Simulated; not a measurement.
# Ta(100) / 5 layers CaO / Ta(100) under bias, part 2 of 2

Aim: the current through Ta(100) / 5 layers CaO / Ta(100) against voltage, with the density solved under bias.

unnamed code; plane-wave DFT, PBE+D3(BJ), PAW files; relaxation of a short slab with its lowest layers held; PAW set soft_1 (the session's first sound run).

So far. Step 2 (Relaxation of a short slab): The largest force component on a free atom ends at 0.0037 eV/Å, under the tolerance of 0.03, after 8 steps.

## (3) Current against voltage

This step: plane-wave DFT, PBE, PAW files; density and current solved under bias between two reservoirs (Landauer), middle relaxed in a short slab, bulk layers laid on; PAW set soft_1.

System of this step: Ta(100) / 5 layers CaO / Ta(100). The cell holds 39 atoms: 29 Ta, 5 O and 5 Ca. Its edges and angles: a = 3.303 Å, b = 3.303 Å, c = 72.412 Å, α = 90.0°, β = 90.0°, γ = 90.0°. It derives from CaO and Ta. Regions: left lead, 15 atoms (15 Ta); barrier, 10 atoms (5 O and 5 Ca); right lead, 14 atoms (14 Ta). Vacuum lies along c.

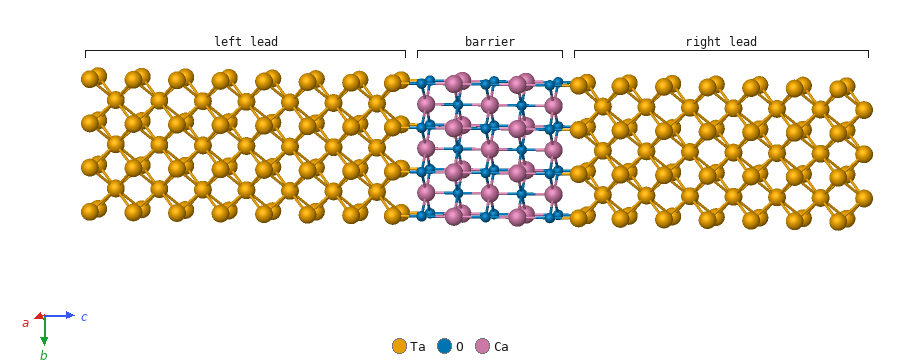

The cell of this step (tantalum orange, oxygen blue, calcium pink). 1×3×1 cells are drawn. Some periodic images of atoms are drawn too.

The input, input.yaml:

```yaml
crystal:
  lattice:
    - [3.30256, 0.0, 0.0]
    - [0.0, 3.30256, 0.0]
    - [0.0, 0.0, 72.4116080549]
  atoms:
    - { symbol: Ta, position: [0.0, 0.0, 0.0966695836] }
    - { symbol: Ta, position: [0.5, 0.5, 0.1194736622] }
    - { symbol: Ta, position: [0.0, 0.0, 0.1422777408] }
    - { symbol: Ta, position: [0.5, 0.5, 0.1650818194] }
    - { symbol: Ta, position: [0.0, 0.0, 0.1878858979] }
    - { symbol: Ta, position: [0.5, 0.5, 0.2106899765] }
    - { symbol: Ta, position: [0.0, 0.0, 0.2334940551] }
    - { symbol: Ta, position: [0.5, 0.5, 0.2562981337] }
    - { symbol: Ta, position: [0.0, 0.0, 0.2791022122] }
    - { symbol: Ta, position: [0.5, 0.5, 0.3019062908] }
    - { symbol: Ta, position: [0.0, 0.0, 0.3247103694] }
    - { symbol: Ta, position: [0.5, 0.5, 0.347514448] }
    - { symbol: Ta, position: [0.0, 0.0, 0.3703185266] }
    - { symbol: Ta, position: [0.5, 0.5, 0.3930846704] }
    - { symbol: Ta, position: [0.0, 0.0, 0.4139834776] }
    - { symbol: O, position: [0.0, 0.0, 0.4441935177] }
    - { symbol: Ca, position: [0.5, 0.5, 0.4446544694] }
    - { symbol: O, position: [0.5, 0.5, 0.4779769197] }
    - { symbol: Ca, position: [0.0, 0.0, 0.4780318915] }
    - { symbol: O, position: [0.0, 0.0, 0.511336875] }
    - { symbol: Ca, position: [0.5, 0.5, 0.5113415164] }
    - { symbol: O, position: [0.5, 0.5, 0.544688469] }
    - { symbol: Ca, position: [0.0, 0.0, 0.5446548818] }
    - { symbol: O, position: [0.0, 0.0, 0.5784821977] }
    - { symbol: Ca, position: [0.5, 0.5, 0.5780277413] }
    - { symbol: Ta, position: [0.0, 0.0, 0.6086340499] }
    - { symbol: Ta, position: [0.5, 0.5, 0.6296814734] }
    - { symbol: Ta, position: [0.0, 0.0, 0.652485552] }
    - { symbol: Ta, position: [0.5, 0.5, 0.6752896306] }
    - { symbol: Ta, position: [0.0, 0.0, 0.6980937092] }
    - { symbol: Ta, position: [0.5, 0.5, 0.7208977878] }
    - { symbol: Ta, position: [0.0, 0.0, 0.7437018663] }
    - { symbol: Ta, position: [0.5, 0.5, 0.7665059449] }
    - { symbol: Ta, position: [0.0, 0.0, 0.7893100235] }
    - { symbol: Ta, position: [0.5, 0.5, 0.8121141021] }
    - { symbol: Ta, position: [0.0, 0.0, 0.8349181806] }
    - { symbol: Ta, position: [0.5, 0.5, 0.8577222592] }
    - { symbol: Ta, position: [0.0, 0.0, 0.8805263378] }
    - { symbol: Ta, position: [0.5, 0.5, 0.9033304164] }
kpoints:
  mp_grid: { grid: [6, 6, 1] }
hamiltonian:
  xc: pbe
  pseudopotentials: { kind: paw, paw: { folder: soft_1 } }
scf:
  occupations: { method: fermi_dirac, width: 0.1 }
  max_iter: 80
output:
  current_voltage:
    leads: [[5, 7], [32, 34]]
    bias: [0.25, 0.5, 1.0]
    kmesh: [18, 18]
    de: 0.036
    electrode_ends: [14, 25]
  write_potential: true
  write_density: true
  volumetric_format: npy
  elf: true
```

On the command line:

```bash
> dft run input.yaml --threads 4 --pin off --max-ram 15360MiB --backend cpu --events-out ev --progress --plain --runs-dir out
```

Numbers of over 12 decimals in the logs are rounded to 6 here.

The log of the run:

```text
[...]
Crystal: 39 atoms, lattice volume = 789.786 Å³
Basis set: ecut = 420 eV, 15595 PW (Γ)
Bands: 275, of which v1, the nominal top of the filled ones, is band 229 counted from 1 (228 counted from 0)
Symmetry: 8 space group operations
[...]
k-points: 10 of 36
[...]
SCF iter   1: F=—  HF=-300015.814123 eV  |F-HF|=—  |Δ(HF+E_count)|=         —  Δρ=7.45e-2  dr2=7.23e2  ethr=3.10e-3  ⟨swp⟩=14.1  Hψ=16313  notcnv=0  defer=25
[...]
SCF iter  16: F=-299996.679774 eV  HF=-299996.679774 eV  |F-HF|=4.09e-8  |Δ(HF+E_count)|=   9.00e-8  Δρ=1.83e-6  dr2=7.53e-8  ethr=2.19e-11  ⟨swp⟩=24.2  Hψ=14341  notcnv=0
SCF 1 converged in 16 iterations: F = -299996.679774 eV  dr2 = 7.53e-8
[...]
bias +0 V, iteration  1: dr2 4.55e-1 eV, mean Fermi level 13.6365 eV
bias +0 V, iteration  2: dr2 8.87e-3 eV, mean Fermi level 13.6341 eV
bias +0 V, iteration  3: dr2 1.05e-3 eV, mean Fermi level 13.6350 eV
bias +0 V, iteration  4: dr2 4.38e-4 eV, mean Fermi level 13.6350 eV
bias +0 V, iteration  5: dr2 2.47e-5 eV, mean Fermi level 13.6350 eV
bias +0 V, iteration  6: dr2 4.77e-6 eV, mean Fermi level 13.6350 eV
bias +0 V, iteration  7: dr2 3.69e-7 eV, mean Fermi level 13.6350 eV
bias +0 V, iteration  8: dr2 5.43e-8 eV, mean Fermi level 13.6351 eV
bias +0.25 V, iteration  1: dr2 4.54e2 eV, mean Fermi level 13.6390 eV
bias +0.25 V, iteration  2: dr2 1.39e2 eV, mean Fermi level 13.6330 eV
bias +0.25 V, iteration  3: dr2 1.44e-1 eV, mean Fermi level 13.6347 eV
bias +0.25 V, iteration  4: dr2 2.33e-3 eV, mean Fermi level 13.6336 eV
bias +0.25 V, iteration  5: dr2 1.93e-4 eV, mean Fermi level 13.6334 eV
bias +0.25 V, iteration  6: dr2 5.16e-5 eV, mean Fermi level 13.6333 eV
bias +0.25 V, iteration  7: dr2 4.51e-6 eV, mean Fermi level 13.6333 eV
bias +0.25 V, iteration  8: dr2 1.10e-6 eV, mean Fermi level 13.6333 eV
bias +0.25 V, iteration  9: dr2 6.18e-7 eV, mean Fermi level 13.6332 eV
bias +0.25 V, iteration 10: dr2 1.10e-7 eV, mean Fermi level 13.6332 eV
bias +0.25 V, iteration 11: dr2 1.25e-8 eV, mean Fermi level 13.6333 eV
bias +0.5 V, iteration  1: dr2 1.09e-2 eV, mean Fermi level 13.6315 eV
bias +0.5 V, iteration  2: dr2 1.74e-3 eV, mean Fermi level 13.6302 eV
bias +0.5 V, iteration  3: dr2 4.11e-4 eV, mean Fermi level 13.6297 eV
bias +0.5 V, iteration  4: dr2 2.62e-5 eV, mean Fermi level 13.6295 eV
bias +0.5 V, iteration  5: dr2 3.79e-6 eV, mean Fermi level 13.6294 eV
bias +0.5 V, iteration  6: dr2 1.69e-7 eV, mean Fermi level 13.6295 eV
bias +0.5 V, iteration  7: dr2 4.55e-8 eV, mean Fermi level 13.6295 eV
bias +1 V, iteration  1: dr2 1.02e-2 eV, mean Fermi level 13.6236 eV
bias +1 V, iteration  2: dr2 7.77e-4 eV, mean Fermi level 13.6216 eV
bias +1 V, iteration  3: dr2 3.99e-4 eV, mean Fermi level 13.6210 eV
bias +1 V, iteration  4: dr2 1.73e-5 eV, mean Fermi level 13.6205 eV
bias +1 V, iteration  5: dr2 7.19e-6 eV, mean Fermi level 13.6203 eV
bias +1 V, iteration  6: dr2 1.74e-6 eV, mean Fermi level 13.6203 eV
bias +1 V, iteration  7: dr2 4.59e-7 eV, mean Fermi level 13.6202 eV
bias +1 V, iteration  8: dr2 2.16e-7 eV, mean Fermi level 13.6202 eV
bias +1 V, iteration  9: dr2 8.32e-8 eV, mean Fermi level 13.6202 eV
transmission: 304 of 2970 steps passed
transmission: 594 of 2970 steps passed
[...]
transmission: 2970 of 2970 steps passed
[...]
SCF converged after 16 iterations
Free energy (F): -299996.679774 eV
[...]
Internal energy: -299995.368173 eV  (E = F + TS)
E sigma→0 (E₀):  -299996.023973 eV
Entropy (-TS):   -1.311601 eV (-33.631 meV/atom)
Fermi energy:    13.628787 eV
[...]
--- Band table (eV; the first three rows and the last of 10) ---
  k-point 0: bands = [... 225 lower, 14.3611, 14.3611, 14.3618, 14.3618, 14.3758, 14.3981, 14.3981, 14.4318, ... 42 higher]
  k-point 1: bands = [... 225 lower, 14.0243, 14.0369, 14.0656, 14.1988, 14.2132, 14.2626, 14.3597, 14.3734, ... 42 higher]
  k-point 2: bands = [... 225 lower, 13.7103, 13.7791, 13.8365, 13.8646, 13.8678, 13.8795, 13.8824, 13.9654, ... 42 higher]
  k-point 9: bands = [... 225 lower, 13.4978, 13.4978, 13.7911, 13.7911, 13.9255, 13.9255, 14.1654, 14.1654, ... 42 higher]
--- Current–voltage curve ---
  leads      : [5, 7] from 7.00 to 28.46 and [32, 34] from 45.60 to 65.41 Å, reservoirs outside 20.66 and 52.80
  electrodes : end at 29.98 and 44.07 Å
  density    : 422 bands, filled at a thermal energy of 1.000e-1 eV; current at 300 K
  bias (V)   current (A)   every other point   every other energy   edges, levels   drop (V)   electrons moved   misfit (meV)   iterations
        +0      0.0000e0            0.0000e0             0.0000e0        0.0000e0     +0.000            0.00e0           70.5   8
     +0.25     3.2053e-7           3.4145e-7            3.2186e-7      5.6742e-11     +0.249           2.10e-3           70.8   11
      +0.5     6.0071e-7           5.4259e-7            6.0127e-7      2.3948e-10     +0.498           4.30e-3           70.6   7
        +1     8.1732e-7           9.2674e-7            8.1720e-7      7.5401e-10     +0.997           8.61e-3           69.8   9
  At 0 V the conductance is 2.3599e-6 S, 2.1636e13 S/m².
```

Wall time 48 min (4 threads of Arm Neoverse V1, shared host); peak memory 7.8 GiB; 3 h of CPU time.

This run has no spin polarisation although its electron count is odd.

This step gave:

```yaml
free_energy: -299996.6798 eV
energy_at_zero_smearing: -299996.0240 eV
fermi_energy: 13.63 eV
conductance_at_0_v: 2.16e13 S/m²
conductance_at_0_v_per_cell: 0.03046 G₀
current_at_0p25_v: 3.21e-7 A
voltage_drop_at_0p25_v: 0.2485 V
current_at_0p5_v: 6.01e-7 A
voltage_drop_at_0p5_v: 0.4977 V
current_at_1_v: 8.17e-7 A
voltage_drop_at_1_v: 0.9967 V
cell_area: 10.91 Å²
i_v_at_the_lowest_positive_bias_per_cell: 0.01655 G₀
```

Cell area 10.907 Å². The current through one cell, I by bias:

| bias (V) | current through one cell, I (μA) |
| --- | --- |
| 0.000 | 0 |
| 0.250 | 0.321 |
| 0.500 | 0.601 |
| 1.000 | 0.817 |

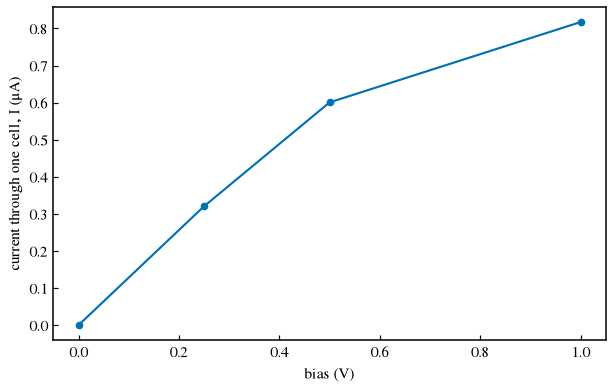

Current through one cell, I, plotted against bias.

Curves for up to five of the biases; the window between the two Fermi levels is ±V/2. Transmission per spin, zone mean against energy, zero at the mean Fermi level; read off at these points:

| energy (eV) | 0 V | 0.25 V | 0.5 V | 1 V |
| --- | --- | --- | --- | --- |
| -0.70 | - | - | - | 5.2e-4 |
| -0.60 | - | - | - | 4.8e-4 |
| -0.50 | - | - | 0.00113 | 0.00121 |
| -0.40 | - | - | 0.00167 | 0.00599 |
| -0.36 | - | 0.00191 | 0.00199 | 0.00904 |
| -0.30 | - | 0.00247 | 0.00265 | 0.00320 |
| -0.20 | 0.00375 | 0.00407 | 0.00508 | 0.00510 |
| -0.10 | 0.00687 | 0.00890 | 0.00816 | 0.00697 |
| 0.00 | 0.0280 | 0.0162 | 0.0125 | 0.0102 |
| 0.10 | 0.0685 | 0.0233 | 0.0191 | 0.0139 |
| 0.14 | 0.0834 | 0.0307 | 0.0221 | 0.0157 |
| 0.20 | 0.0509 | 0.0424 | 0.0288 | 0.0182 |
| 0.22 | 0.0547 | 0.0447 | 0.0313 | 0.0187 |
| 0.30 | - | 0.0529 | 0.0420 | 0.0175 |
| 0.40 | - | - | 0.0537 | 0.0149 |
| 0.43 | - | - | 0.0572 | 0.0144 |
| 0.50 | - | - | 0.0497 | 0.0152 |
| 0.60 | - | - | - | 0.0166 |
| 0.70 | - | - | - | 0.0165 |

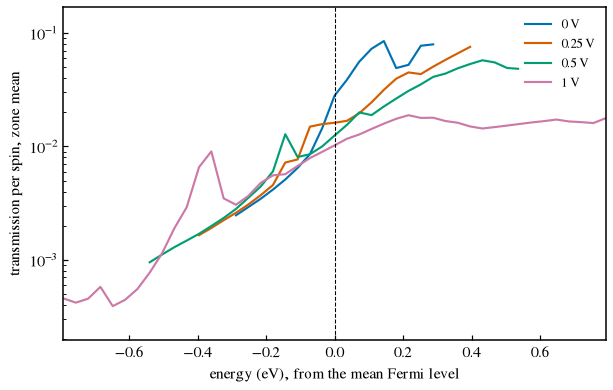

Transmission per spin, zone mean, plotted against energy.

The open channels of the leads at 0 V, zone mean by energy, zero at the Fermi level:

| energy (eV) | channels left | channels right |
| --- | --- | --- |
| -0.288 | 3.11 | 3.16 |
| -0.252 | 3.03 | 2.97 |
| -0.216 | 2.91 | 2.91 |
| -0.180 | 2.94 | 2.86 |
| -0.144 | 2.87 | 2.81 |
| -0.108 | 2.70 | 2.70 |
| -0.072 | 2.65 | 2.65 |
| -0.036 | 2.58 | 2.55 |
| 0.000 | 2.53 | 2.52 |
| 0.036 | 2.52 | 2.48 |
| 0.072 | 2.47 | 2.40 |
| 0.108 | 2.39 | 2.37 |
| 0.144 | 2.32 | 2.27 |
| 0.180 | 2.22 | 2.22 |
| 0.216 | 2.12 | 2.12 |
| 0.252 | 2.12 | 2.12 |
| 0.288 | 2.07 | 2.02 |

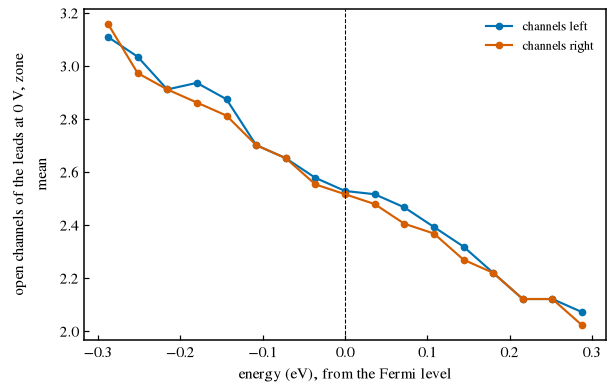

Open channels of the leads at 0 V, zone mean against energy.

The Hartree potential energy less that at 0 V, planar mean by z:

| z (Å) | 0.25 V (eV) | 0.5 V (eV) | 1 V (eV) |
| --- | --- | --- | --- |
| 0 | -0.00274 | -0.00632 | -0.0124 |
| 5 | 0.121 | 0.240 | 0.477 |
| 10 | 0.123 | 0.244 | 0.485 |
| 15 | 0.123 | 0.244 | 0.485 |
| 20 | 0.122 | 0.243 | 0.483 |
| 25 | 0.123 | 0.243 | 0.483 |
| 30 | 0.125 | 0.249 | 0.495 |
| 35 | 0.0499 | 0.119 | 0.266 |
| 40 | -0.0822 | -0.157 | -0.299 |
| 45 | -0.126 | -0.254 | -0.513 |
| 50 | -0.126 | -0.255 | -0.514 |
| 55 | -0.127 | -0.255 | -0.514 |
| 60 | -0.127 | -0.255 | -0.515 |
| 65 | -0.127 | -0.255 | -0.515 |
| 70 | -0.0672 | -0.135 | -0.269 |

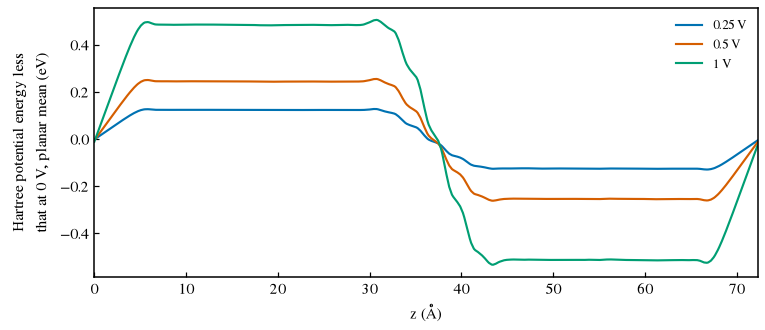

Hartree potential energy less that at 0 V, planar mean, plotted against z.

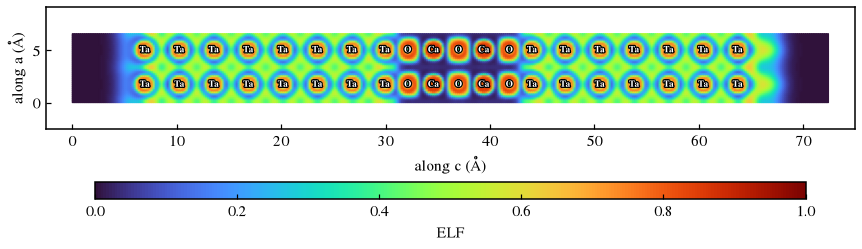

ELF in the ca plane at fractional y = 0.000, with atoms of Ta and O and Ca within 0.2 Å of it. It is the smooth field of the valence electrons, not physical close to the nuclei. The map starts off the cell's origin, so that atoms lie inside it.

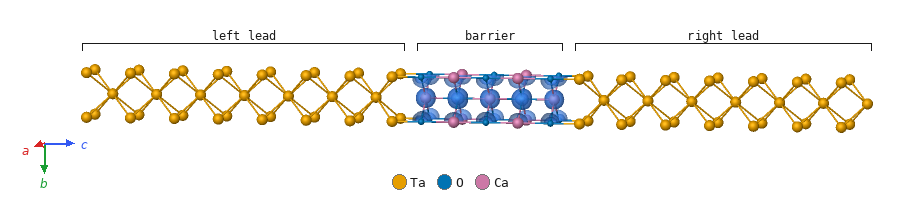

Surface of ELF = 0.79.

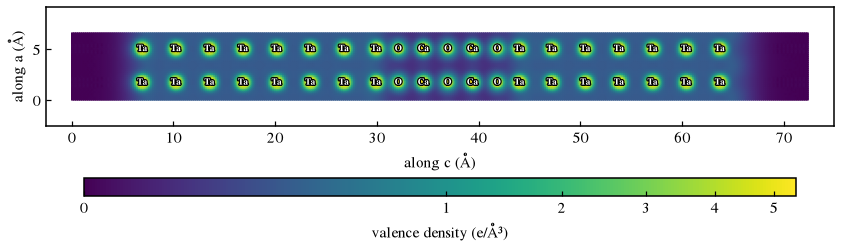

Valence density in the ca plane at fractional y = 0.000, with atoms of Ta and O and Ca within 0.2 Å of it. It is the smooth field of the valence electrons, not physical close to the nuclei. The map starts off the cell's origin, so that atoms lie inside it. The colour scale is stretched toward low values.

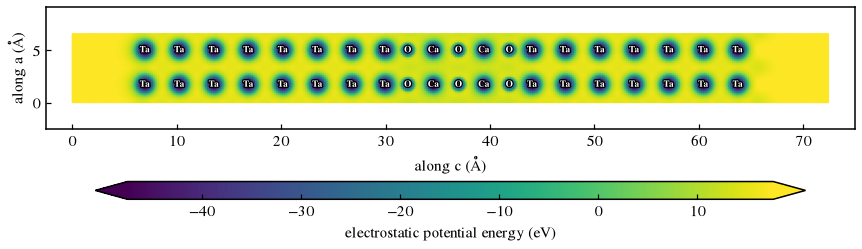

Electrostatic potential energy in the ca plane at fractional y = 0.000, with atoms of Ta and O and Ca within 0.2 Å of it. With pseudopotentials it is smooth inside the atoms' cores, unlike the true potential. The map starts off the cell's origin, so that atoms lie inside it.

The biased cycles converged, and the potential of a lead differs from one period to the next by at most 71 meV, more than the few hundredths of an eV wanted.

By hand: at 1 V the transmission averages 0.0105 per spin between −V/2 and V/2, so I ≈ G0 T V = 7.748×10⁻⁵ S × 0.0105 × 1 V = 8.2e-7 A, against 8.2e-7 A from the program's sum.

## (4) Differences of the sweep

This step: plane-wave DFT, PBE, PAW files; density and current solved under bias between two reservoirs (Landauer), differences of the sweep; PAW set soft_1.

Table of dI/dV by differences by bias:

| bias (V) | dI/dV by differences (G0 a cell) |
| --- | --- |
| 0.125 | 0.0165 |
| 0.375 | 0.0145 |
| 0.750 | 0.00559 |

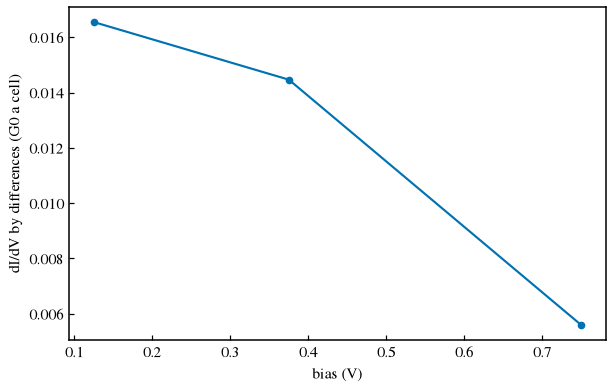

dI/dV by differences, plotted against bias.

## (5) Summary of results

| Item | Value |
| --- | --- |
| conductance at 0 V | 2.2e13 S/m² |
| current density at 0.25 V | 2.94e12 A/m² |
| current density at 0.5 V | 5.51e12 A/m² |
| current density at 1 V | 7.49e12 A/m² |
| voltage drop at 1 V | 0.997 V |

The junction passes 7.5e12 A/m² at 1 V and has a conductance of 2.2e13 S/m² at 0 V. With 0.030 G0 per surface cell the junction is in the tunnelling regime. 99.7 % of the bias falls between the cuts in the two leads at 1 V, the rest at the reservoirs. I/V changes by a factor of 0.64 from 0.25 to 1 V: the curve is sublinear. The conductance at 0 V is 1.8 times I/V at 0.25 V: the 0 V transmission averaged over ±0.125 eV is 0.032; the step from there to 0.017 is the change of the transmission under bias. The leads' potential fails to repeat by up to 71 meV, more than the few hundredths of an eV wanted. On every other k-point the current differs by up to 13 % (at 1 V), so the mesh isn't converged. A semilocal functional makes the barrier's gap too small, which is expected to leave the current too high. Spin-orbit coupling is left out, which matters for Ta. The CaO is strained by -2.9 % in plane.

[Logs are printed without paths, hosts, clocks, repeated set-up lines and the standing remarks that a program may print on its own settings, such as how far it seeks lower states.]

[Hosts, paths, dates, database ids (printed as entryN), source tags and the programs' standing remarks are cut or masked in the printed files.]
